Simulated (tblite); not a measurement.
## Run report: C₃H₄Cl₂F₂Ga₂, geometry relaxation (part 2 of 2)

C₃H₄Cl₂F₂Ga₂; GFN2-xTB geometry optimisation, gas phase (tblite 0.8.0). It belongs to a series of runs on one base structure; here: H on Ga replaced by propynyl.

Geometry of the input (Å):
```
C  -3.5925  0.2919  0.1153
C  -2.1852  -0.0638  0.0745
C  -1.0009  -0.3578  0.0543
Ga 0.9052  -0.7879  0.0093
Cl 2.1507  0.8940  0.7381
Ga 3.5463  0.4256  -0.9116
F  4.1763  1.8658  -1.7802
F  4.8473  -0.6823  -0.3560
Cl 1.8588  -0.5644  -1.9254
H  -3.7684  1.3627  -0.1322
H  -4.1228  -0.3360  -0.6274
H  -4.0525  0.1530  1.1350
H  1.2333  -2.2002  0.7276
```

Trajectory as extended XYZ, continued:
```
13
Properties=species:S:1:pos:R:3:forces:R:3 step=46 energy=-806.67099
C    -3.5384    0.3705    0.0484    0.0030   0.0020  -0.0050
C    -2.1322    0.0479    0.0196    0.0350  -0.0070   0.0310
C    -0.9511   -0.2311   -0.0038    0.0270   0.0020   0.0100
Ga    0.8430   -0.9428    0.1587   -0.0480  -0.0040  -0.0220
Cl    2.3356    0.5676    1.0249   -0.0160   0.0090  -0.0010
Ga    3.4594    0.4361   -0.8985    0.0180  -0.0620   0.0430
F     3.5693    1.9641   -1.7202   -0.0180   0.0670  -0.0320
F     5.0316   -0.2939   -0.6929   -0.0030   0.0040  -0.0010
Cl    1.9930   -0.9522   -1.8340   -0.0360   0.0000   0.0010
H    -3.7005    1.4172   -0.2036    0.0270   0.0050  -0.0210
H    -4.0648   -0.2581   -0.6686   -0.0410   0.0220   0.0070
H    -3.9307    0.1825    1.0477   -0.0130  -0.0030  -0.0260
H     1.0814   -2.3074    0.8432    0.0650  -0.0360   0.0170
13
Properties=species:S:1:pos:R:3:forces:R:3 step=49 energy=-806.67302
C    -3.5364    0.3753    0.0452    0.0090   0.0050  -0.0100
C    -2.1325    0.0409    0.0274    0.0170  -0.0010   0.0290
C    -0.9527   -0.2436    0.0122    0.0090  -0.0030   0.0060
Ga    0.8391   -0.9582    0.1658    0.0240  -0.0300   0.0000
Cl    2.3325    0.5668    1.0266   -0.0460  -0.0110  -0.0070
Ga    3.4454    0.4402   -0.8996    0.0210   0.0440  -0.0170
F     3.5801    1.9746   -1.7233   -0.0500  -0.0220   0.0140
F     5.0217   -0.2747   -0.7039    0.0360  -0.0260   0.0070
Cl    1.9894   -0.9617   -1.8309   -0.0450   0.0130   0.0120
H    -3.6865    1.4230   -0.2097    0.0260   0.0090  -0.0260
H    -4.0636   -0.2493   -0.6746   -0.0360   0.0200   0.0010
H    -3.9402    0.1937    1.0406   -0.0070  -0.0100  -0.0090
H     1.0993   -2.3266    0.8452    0.0430   0.0130  -0.0010
13
Properties=species:S:1:pos:R:3:forces:R:3 step=52 energy=-806.67628
C    -3.5267    0.3918    0.0360    0.0070  -0.0100  -0.0210
C    -2.1238    0.0426    0.0361   -0.0400  -0.0390   0.0050
C    -0.9503   -0.2701    0.0346   -0.0460   0.0030   0.0130
Ga    0.8389   -0.9965    0.1838    0.0490  -0.0030   0.0260
Cl    2.3284    0.5490    1.0355   -0.0270  -0.0310  -0.0540
Ga    3.4373    0.4493   -0.9042   -0.0570   0.0420   0.0090
F     3.5338    1.9923   -1.7211   -0.0500  -0.0480   0.0240
F     5.0291   -0.2357   -0.7350    0.0360  -0.0320   0.0080
Cl    1.9814   -0.9811   -1.8131   -0.0020   0.0390   0.0050
H    -3.6677    1.4386   -0.2297    0.0540   0.0040   0.0300
H    -4.0614   -0.2251   -0.6853    0.0310  -0.0170  -0.0300
H    -3.9492    0.2099    1.0241    0.0340   0.0430  -0.0010
H     1.1258   -2.3645    0.8592    0.0130   0.0480  -0.0130
13
Properties=species:S:1:pos:R:3:forces:R:3 step=54 energy=-806.67841
C    -3.5251    0.3966    0.0322    0.0040  -0.0070   0.0000
C    -2.1255    0.0349    0.0451   -0.0240  -0.0460  -0.0170
C    -0.9559   -0.2920    0.0510    0.0090  -0.0220   0.0200
Ga    0.8418   -1.0134    0.1886   -0.0380   0.0520   0.0220
Cl    2.3131    0.5578    1.0225   -0.0130  -0.0220  -0.0150
Ga    3.4376    0.4571   -0.9050   -0.0240  -0.0410   0.0220
F     3.5332    1.9956   -1.7226   -0.0410  -0.0140   0.0020
F     5.0298   -0.2413   -0.7317   -0.0350   0.0020  -0.0040
Cl    1.9649   -0.9674   -1.8115    0.0340   0.0370  -0.0230
H    -3.6555    1.4446   -0.2340    0.0590   0.0010   0.0160
H    -4.0604   -0.2174   -0.6914    0.0380  -0.0090  -0.0260
H    -3.9558    0.2214    1.0178    0.0230   0.0330   0.0090
H     1.1536   -2.3760    0.8600    0.0080   0.0370  -0.0060
13
Properties=species:S:1:pos:R:3:forces:R:3 step=57 energy=-806.68176
C    -3.5173    0.4034    0.0232    0.0140   0.0060   0.0200
C    -2.1271    0.0143    0.0566    0.0610  -0.0260  -0.0290
C    -0.9596   -0.3190    0.0781   -0.0140  -0.0290   0.0110
Ga    0.8390   -1.0332    0.2049   -0.0200   0.0360  -0.0310
Cl    2.2955    0.5472    1.0130    0.0130   0.0340   0.0740
Ga    3.4243    0.4644   -0.9044    0.0390  -0.0750  -0.0130
F     3.5055    2.0029   -1.7212   -0.0370   0.0010   0.0010
F     5.0267   -0.2253   -0.7452   -0.0860   0.0260  -0.0020
Cl    1.9542   -0.9620   -1.8067    0.0100   0.0100  -0.0280
H    -3.6158    1.4554   -0.2412    0.0320  -0.0110  -0.0280
H    -4.0506   -0.2038   -0.7080    0.0090   0.0320   0.0110
H    -3.9590    0.2467    1.0063   -0.0230  -0.0110   0.0070
H     1.1798   -2.3904    0.8656    0.0020   0.0080   0.0060
13
Properties=species:S:1:pos:R:3:forces:R:3 step=59 energy=-806.68459
C    -3.5021    0.4185    0.0119    0.0170   0.0000  -0.0040
C    -2.1209    0.0014    0.0589    0.0570  -0.0020   0.0110
C    -0.9580   -0.3442    0.1042   -0.0360  -0.0350  -0.0090
Ga    0.8357   -1.0604    0.2289    0.0610  -0.0050  -0.0610
Cl    2.2911    0.5129    1.0292    0.0570   0.0710   0.0660
Ga    3.4056    0.4650   -0.9057   -0.0160  -0.0060  -0.0130
F     3.4265    2.0136   -1.7131   -0.0300  -0.0240   0.0220
F     5.0272   -0.1752   -0.7861   -0.0470   0.0030   0.0150
Cl    1.9566   -0.9820   -1.7918   -0.0330  -0.0140  -0.0190
H    -3.5722    1.4710   -0.2594    0.0180  -0.0070  -0.0090
H    -4.0370   -0.1780   -0.7267   -0.0130   0.0210   0.0160
H    -3.9594    0.2733    0.9902   -0.0110  -0.0030  -0.0170
H     1.2024   -2.4153    0.8805   -0.0230   0.0040   0.0030
13
Properties=species:S:1:pos:R:3:forces:R:3 step=62 energy=-806.68837
C    -3.4808    0.4381   -0.0018    0.0210  -0.0040  -0.0240
C    -2.1073   -0.0052    0.0582   -0.0570   0.0140   0.0430
C    -0.9558   -0.3809    0.1279    0.0730  -0.0460  -0.0280
Ga    0.8441   -1.0898    0.2475    0.0430  -0.0040  -0.0130
Cl    2.3043    0.4789    1.0652    0.0650   0.0400  -0.0410
Ga    3.3797    0.4628   -0.9087   -0.1040   0.0600   0.0560
F     3.3161    2.0202   -1.6972   -0.0200  -0.0220   0.0190
F     5.0227   -0.1095   -0.8374    0.0170  -0.0320   0.0250
Cl    1.9605   -1.0154   -1.7739   -0.0480  -0.0210  -0.0220
H    -3.5269    1.4894   -0.2823    0.0210   0.0100   0.0310
H    -4.0212   -0.1452   -0.7454   -0.0130  -0.0270  -0.0160
H    -3.9573    0.3013    0.9692    0.0310   0.0230  -0.0250
H     1.2174   -2.4442    0.8997   -0.0280   0.0090  -0.0050
13
Properties=species:S:1:pos:R:3:forces:R:3 step=65 energy=-806.69307
C    -3.4436    0.4613   -0.0272    0.0550   0.0110   0.0320
C    -2.0911   -0.0397    0.0786    0.0540  -0.0270  -0.0150
C    -0.9560   -0.4625    0.1739   -0.0610   0.0660  -0.0580
Ga    0.8624   -1.1325    0.2661   -0.0270   0.0220   0.0530
Cl    2.3158    0.4605    1.0930   -0.0030  -0.0250  -0.0540
Ga    3.3284    0.4698   -0.9021    0.0060   0.0480   0.0320
F     3.1709    2.0272   -1.6753   -0.0050  -0.0050   0.0000
F     5.0011   -0.0426   -0.8868   -0.0790  -0.0120   0.0200
Cl    1.9352   -1.0375   -1.7653   -0.0240  -0.0130  -0.0150
H    -3.4252    1.5152   -0.3071   -0.0030  -0.0470  -0.0050
H    -3.9953   -0.1008   -0.7808    0.0480   0.0150   0.0070
H    -3.9534    0.3592    0.9307    0.0220  -0.0030  -0.0060
H     1.2466   -2.4773    0.9234    0.0190  -0.0300   0.0080
13
Properties=species:S:1:pos:R:3:forces:R:3 step=67 energy=-806.69421
C    -3.4509    0.4526   -0.0202    0.0130   0.0100   0.0160
C    -2.0965   -0.0396    0.0775   -0.0320   0.0250  -0.0180
C    -0.9551   -0.4423    0.1626    0.0570  -0.0070  -0.0340
Ga    0.8577   -1.1200    0.2591    0.0110   0.0010   0.0280
Cl    2.3093    0.4730    1.0790   -0.0070  -0.0100  -0.0030
Ga    3.3381    0.4705   -0.8998   -0.0040   0.0130   0.0020
F     3.2135    2.0243   -1.6815   -0.0100   0.0160  -0.0090
F     5.0001   -0.0692   -0.8657   -0.0570  -0.0130   0.0180
Cl    1.9329   -1.0244   -1.7742   -0.0200  -0.0080  -0.0010
H    -3.4395    1.5059   -0.2994   -0.0090  -0.0160  -0.0120
H    -4.0015   -0.1121   -0.7724    0.0330   0.0130   0.0060
H    -3.9554    0.3473    0.9396    0.0130  -0.0090   0.0050
H     1.2429   -2.4657    0.9165    0.0100  -0.0170   0.0030
13
Properties=species:S:1:pos:R:3:forces:R:3 step=70 energy=-806.69605
C    -3.4317    0.4622   -0.0255   -0.0070  -0.0010  -0.0230
C    -2.0863   -0.0514    0.0793    0.0660   0.0180   0.0110
C    -0.9466   -0.4617    0.1659   -0.0450   0.0220  -0.0180
Ga    0.8661   -1.1352    0.2759    0.0080  -0.0560  -0.0060
Cl    2.3133    0.4583    1.0898   -0.0200   0.0020   0.0400
Ga    3.3108    0.4787   -0.8946   -0.0290  -0.0190  -0.0690
F     3.1510    2.0302   -1.6743   -0.0060   0.0200  -0.0070
F     4.9764   -0.0446   -0.8818   -0.0300  -0.0150   0.0200
Cl    1.9195   -1.0398   -1.7718    0.0100   0.0310   0.0430
H    -3.4009    1.5120   -0.3136   -0.0010   0.0220   0.0250
H    -3.9841   -0.0903   -0.7837    0.0060  -0.0390  -0.0160
H    -3.9512    0.3662    0.9274    0.0470   0.0020   0.0010
H     1.2595   -2.4843    0.9279    0.0000   0.0140  -0.0020
13
Properties=species:S:1:pos:R:3:forces:R:3 step=72 energy=-806.69766
C    -3.4151    0.4737   -0.0334    0.0180  -0.0060  -0.0310
C    -2.0723   -0.0483    0.0767    0.0560   0.0060   0.0060
C    -0.9407   -0.4808    0.1630   -0.0270   0.0410   0.0040
Ga    0.8750   -1.1504    0.2929   -0.0460  -0.0400  -0.0270
Cl    2.3241    0.4375    1.1103   -0.0180   0.0020   0.0080
Ga    3.2860    0.4831   -0.8965   -0.0390  -0.0090  -0.0580
F     3.0815    2.0360   -1.6663    0.0010   0.0040   0.0030
F     4.9588   -0.0159   -0.9022   -0.0230  -0.0110   0.0190
Cl    1.9172   -1.0601   -1.7608    0.0160   0.0410   0.0450
H    -3.3805    1.5227   -0.3247    0.0140   0.0190   0.0450
H    -3.9657   -0.0757   -0.7950   -0.0040  -0.0530  -0.0090
H    -3.9380    0.3796    0.9182    0.0480   0.0080  -0.0150
H     1.2654   -2.5009    0.9387    0.0070  -0.0020   0.0120
13
Properties=species:S:1:pos:R:3:forces:R:3 step=75 energy=-806.70082
C    -3.3884    0.4860   -0.0456    0.0370   0.0100  -0.0020
C    -2.0517   -0.0495    0.0790   -0.0640   0.0390  -0.0410
C    -0.9304   -0.5059    0.1602    0.0480   0.0010   0.0540
Ga    0.8781   -1.1816    0.3149   -0.0080   0.0130  -0.0310
Cl    2.3194    0.4233    1.1216   -0.0320  -0.0040  -0.0020
Ga    3.2412    0.4962   -0.9075   -0.0070   0.0060   0.0030
F     3.0170    2.0527   -1.6638    0.0020   0.0000   0.0000
F     4.9139   -0.0021   -0.9055   -0.0050   0.0030   0.0030
Cl    1.8970   -1.0654   -1.7449   -0.0010  -0.0050  -0.0220
H    -3.3413    1.5369   -0.3332    0.0080  -0.0360   0.0210
H    -3.9351   -0.0643   -0.8114    0.0030   0.0030   0.0370
H    -3.9150    0.4002    0.9055    0.0250  -0.0090  -0.0450
H     1.2910   -2.5262    0.9516   -0.0040  -0.0210   0.0240
13
Properties=species:S:1:pos:R:3:forces:R:3 step=78 energy=-806.70190
C    -3.3691    0.4936   -0.0543   -0.0080  -0.0010  -0.0040
C    -2.0446   -0.0623    0.0827    0.0780  -0.0070  -0.0120
C    -0.9253   -0.5225    0.1796   -0.0540   0.0170   0.0340
Ga    0.8795   -1.2038    0.3239    0.0210  -0.0100   0.0000
Cl    2.3104    0.4118    1.1265   -0.0200   0.0010  -0.0110
Ga    3.2154    0.5048   -0.9112   -0.0030   0.0060   0.0220
F     2.9752    2.0630   -1.6598    0.0000  -0.0070   0.0010
F     4.8926    0.0205   -0.9182   -0.0070   0.0050   0.0000
Cl    1.8844   -1.0718   -1.7403    0.0010  -0.0110  -0.0300
H    -3.2966    1.5418   -0.3404   -0.0140   0.0120  -0.0130
H    -3.9203   -0.0492   -0.8211    0.0000   0.0050  -0.0070
H    -3.9093    0.4203    0.8884    0.0190  -0.0140   0.0190
H     1.3033   -2.5459    0.9651   -0.0120   0.0050   0.0020
13
Properties=species:S:1:pos:R:3:forces:R:3 step=80 energy=-806.70252
C    -3.3549    0.5011   -0.0615   -0.0140  -0.0100  -0.0060
C    -2.0359   -0.0653    0.0813    0.0900  -0.0220   0.0100
C    -0.9236   -0.5380    0.1956   -0.0300   0.0180   0.0130
Ga    0.8842   -1.2173    0.3317   -0.0160  -0.0180  -0.0020
Cl    2.3068    0.4003    1.1335   -0.0040   0.0120  -0.0190
Ga    3.1970    0.5099   -0.9115   -0.0140  -0.0040   0.0260
F     2.9362    2.0668   -1.6546   -0.0020  -0.0010   0.0000
F     4.8778    0.0418   -0.9316    0.0030   0.0030   0.0020
Cl    1.8806   -1.0814   -1.7388   -0.0010  -0.0060  -0.0110
H    -3.2719    1.5479   -0.3476   -0.0190   0.0310  -0.0180
H    -3.9084   -0.0377   -0.8287   -0.0020  -0.0010  -0.0290
H    -3.9000    0.4315    0.8781    0.0150  -0.0070   0.0390
H     1.3076   -2.5590    0.9749   -0.0060   0.0070  -0.0060
13
Properties=species:S:1:pos:R:3:forces:R:3 step=83 energy=-806.70325
C    -3.3418    0.5077   -0.0679    0.0070   0.0010   0.0030
C    -2.0224   -0.0601    0.0764   -0.0330   0.0020   0.0100
C    -0.9210   -0.5513    0.2095    0.0330   0.0070  -0.0020
Ga    0.8857   -1.2317    0.3370   -0.0040  -0.0080  -0.0110
Cl    2.2991    0.3956    1.1357   -0.0060   0.0130  -0.0030
Ga    3.1781    0.5149   -0.9091   -0.0030  -0.0080   0.0020
F     2.9077    2.0709   -1.6525   -0.0010  -0.0110   0.0050
F     4.8607    0.0510   -0.9348    0.0000   0.0080   0.0000
Cl    1.8733   -1.0877   -1.7390    0.0000   0.0000   0.0060
H    -3.2624    1.5559   -0.3540   -0.0080  -0.0080  -0.0010
H    -3.8955   -0.0311   -0.8358    0.0080   0.0050  -0.0060
H    -3.8829    0.4352    0.8749    0.0120   0.0030   0.0000
H     1.3170   -2.5690    0.9806   -0.0020  -0.0050  -0.0040
13
Properties=species:S:1:pos:R:3:forces:R:3 step=85 energy=-806.70336
C    -3.3463    0.5045   -0.0653    0.0010   0.0030   0.0000
C    -2.0242   -0.0574    0.0750   -0.0330   0.0060   0.0050
C    -0.9196   -0.5420    0.2045    0.0280  -0.0010   0.0000
Ga    0.8843   -1.2270    0.3318    0.0120  -0.0040  -0.0030
Cl    2.2986    0.4009    1.1331   -0.0110   0.0070   0.0000
Ga    3.1837    0.5127   -0.9081    0.0030  -0.0070   0.0010
F     2.9222    2.0686   -1.6542   -0.0020  -0.0080   0.0020
F     4.8647    0.0426   -0.9284   -0.0020   0.0070  -0.0010
Cl    1.8746   -1.0848   -1.7411    0.0020  -0.0010   0.0010
H    -3.2736    1.5531   -0.3510   -0.0020   0.0020  -0.0020
H    -3.8995   -0.0358   -0.8324    0.0050   0.0000  -0.0010
H    -3.8831    0.4292    0.8795    0.0030   0.0000   0.0010
H     1.3139   -2.5640    0.9775   -0.0030  -0.0040  -0.0040
13
Properties=species:S:1:pos:R:3:forces:R:3 step=88 energy=-806.70348
C    -3.3446    0.5049   -0.0660    0.0030   0.0010   0.0020
C    -2.0226   -0.0574    0.0746    0.0140  -0.0010   0.0020
C    -0.9152   -0.5367    0.2041   -0.0150   0.0050  -0.0060
Ga    0.8866   -1.2286    0.3311   -0.0050   0.0010   0.0000
Cl    2.2980    0.3989    1.1356   -0.0030   0.0060  -0.0070
Ga    3.1812    0.5114   -0.9071    0.0000  -0.0020   0.0040
F     2.9127    2.0665   -1.6520   -0.0020  -0.0060   0.0010
F     4.8639    0.0484   -0.9316    0.0010   0.0050   0.0010
Cl    1.8770   -1.0888   -1.7416    0.0020  -0.0030   0.0050
H    -3.2725    1.5535   -0.3521    0.0020   0.0010   0.0040
H    -3.8984   -0.0346   -0.8333    0.0060  -0.0050   0.0040
H    -3.8801    0.4293    0.8796   -0.0040   0.0020  -0.0030
H     1.3096   -2.5662    0.9797    0.0000  -0.0030  -0.0070
13
Properties=species:S:1:pos:R:3:forces:R:3 step=90 energy=-806.70353
C    -3.3401    0.5078   -0.0681    0.0000  -0.0030   0.0050
C    -2.0199   -0.0578    0.0753    0.0100   0.0040  -0.0010
C    -0.9142   -0.5405    0.2068   -0.0020   0.0000  -0.0040
Ga    0.8877   -1.2333    0.3344   -0.0170   0.0050  -0.0050
Cl    2.2969    0.3955    1.1379    0.0000   0.0070  -0.0050
Ga    3.1753    0.5118   -0.9067   -0.0030   0.0010   0.0020
F     2.8984    2.0662   -1.6497   -0.0020  -0.0040   0.0010
F     4.8597    0.0578   -0.9372    0.0070   0.0020   0.0020
Cl    1.8774   -1.0937   -1.7392    0.0000  -0.0040   0.0060
H    -3.2656    1.5562   -0.3545    0.0030  -0.0060   0.0050
H    -3.8934   -0.0316   -0.8360    0.0050  -0.0010   0.0050
H    -3.8773    0.4332    0.8768   -0.0050   0.0050  -0.0060
H     1.3105   -2.5712    0.9812    0.0030  -0.0070  -0.0040
13
Properties=species:S:1:pos:R:3:forces:R:3 step=93 energy=-806.70364
C    -3.3343    0.5119   -0.0700   -0.0050  -0.0040   0.0020
C    -2.0163   -0.0574    0.0776    0.0000   0.0090  -0.0020
C    -0.9133   -0.5454    0.2098    0.0070  -0.0040   0.0010
Ga    0.8869   -1.2405    0.3381   -0.0020   0.0020  -0.0030
Cl    2.2941    0.3931    1.1392   -0.0030   0.0000   0.0020
Ga    3.1691    0.5116   -0.9054   -0.0010   0.0050  -0.0030
F     2.8792    2.0644   -1.6464   -0.0020  -0.0010  -0.0010
F     4.8575    0.0731   -0.9454    0.0040  -0.0010   0.0040
Cl    1.8783   -1.1019   -1.7337    0.0030  -0.0040  -0.0020
H    -3.2565    1.5598   -0.3571    0.0040  -0.0060   0.0020
H    -3.8854   -0.0280   -0.8390   -0.0020   0.0030  -0.0020
H    -3.8757    0.4395    0.8723   -0.0030   0.0030   0.0030
H     1.3121   -2.5797    0.9810    0.0010  -0.0020   0.0000
```

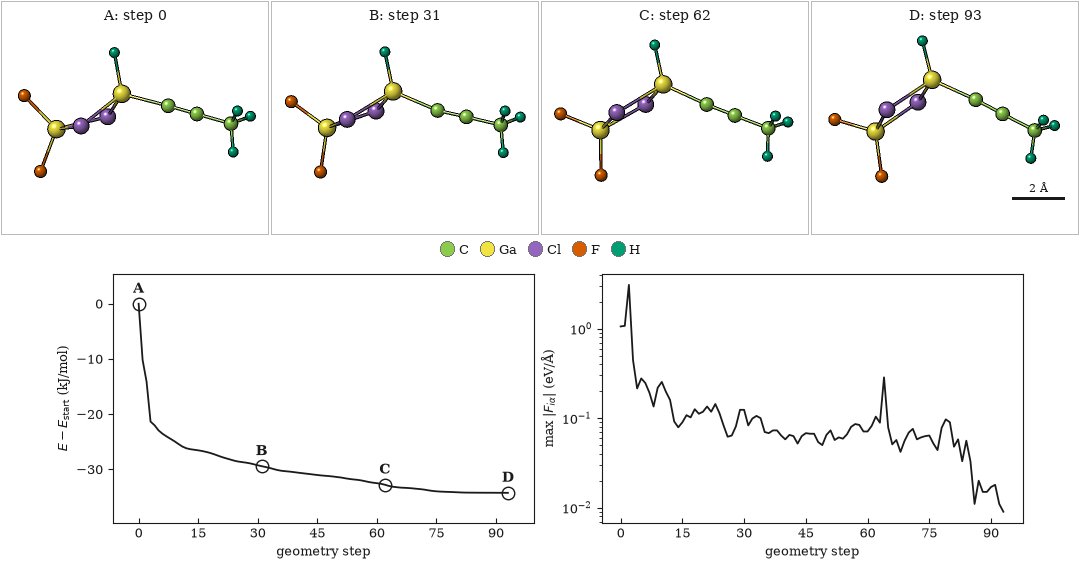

Frames of the relaxation (ball-and-stick view, seen at a tilt) above the curves, on which the letters mark them (steps are counted from 0).

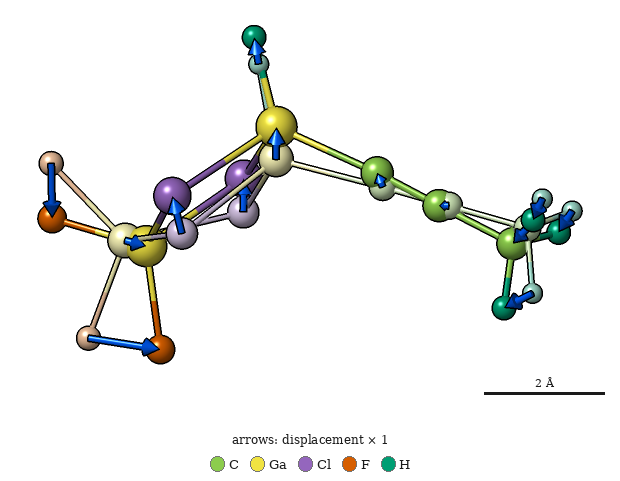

Start (faint) and end (solid) with the displacements as blue arrows, at true length (ball-and-stick view, seen at a tilt). The two geometries are laid on each other by the best rigid fit. After 93 geometry steps the energy has fallen by 34.3 kJ/mol. Largest force component: 1.1 eV/Å at the start, 0.009 eV/Å at the end. F7 moves most after the best rigid fit: 1.32 Å. Largest moves by element: F 1.32 Å, Cl 0.66 Å, H 0.59 Å, Ga 0.56 Å, C 0.39 Å. Among the contacts that change: Ga4–Cl9 2.168 → 2.301 Å, Ga4–Cl5 2.216 → 2.300 Å, Ga4–H13 1.618 → 1.545 Å, Ga6–F7 1.796 → 1.745 Å. Among the angles that change: C3–Ga4–H13 112.3° → 126.5°, Cl5–Ga6–Cl9 87.4° → 94.3°, C3–Ga4–Cl9 115.3° → 108.6°. (Atoms are counted from 1 in the order of the input.)

Key numbers:

```csv
quantity,value
outcome,converged
total energy,−806.7036 eV
wall time,1.7 s
peak memory,0.18 GiB
```

Hardware used: one thread of Arm Neoverse N1. The host was shared with other jobs.
